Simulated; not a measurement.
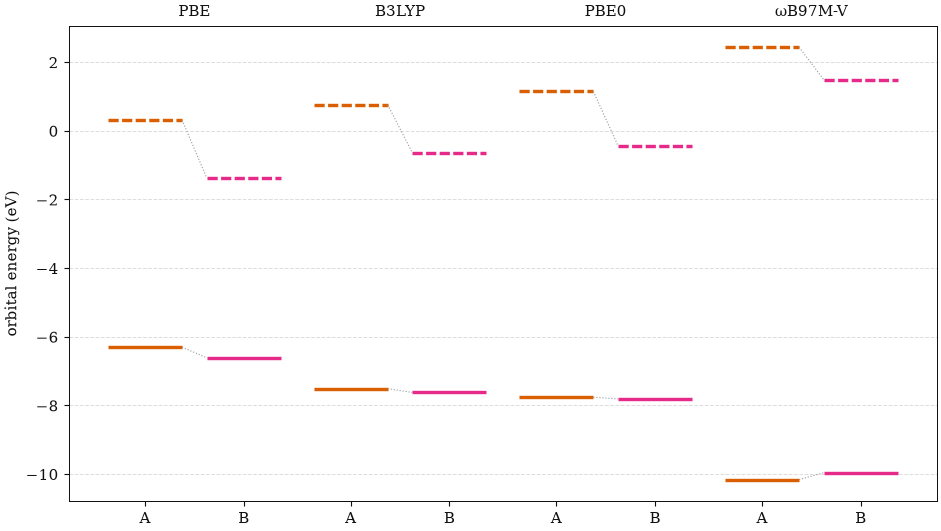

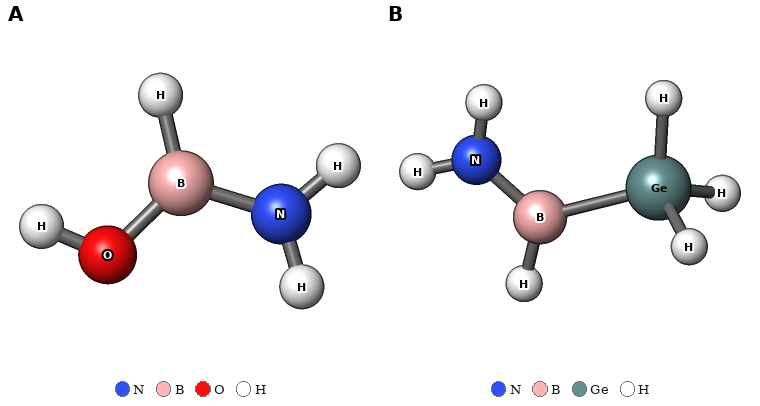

One change: A, BNH₄O (SMILES NBO), becomes B, BGeNH₆ (SMILES N[BH][GeH3]). OH on B is replaced by GeH₃. HOMO (solid) and LUMO (dashed) computed in def2-TZVPP at PBE0-D4/def2-TZVP geometries, both minima by their frequencies, gas phase. Empty levels above zero depend strongly on the basis.

Q: What does the change do to HOMO and LUMO?

A: PBE: the HOMO falls by 0.31 eV, the LUMO falls by 1.68 eV, and the separation goes from 6.62 to 5.24 eV. B3LYP: the HOMO falls by 0.11 eV, the LUMO falls by 1.40 eV, and the separation goes from 8.27 to 6.98 eV. PBE0: the HOMO falls by 0.05 eV, the LUMO falls by 1.58 eV, and the separation goes from 8.91 to 7.37 eV. ωB97M-V: the HOMO rises by 0.20 eV, the LUMO falls by 0.95 eV, and the separation goes from 12.60 to 11.45 eV.

Q: Do the functionals agree on the effect?

A: Not on every direction; the HOMO shift lies between −0.31 and 0.20 eV and the LUMO shift between −1.68 and −0.95 eV, while the separations themselves differ by up to 6.2 eV between functionals.
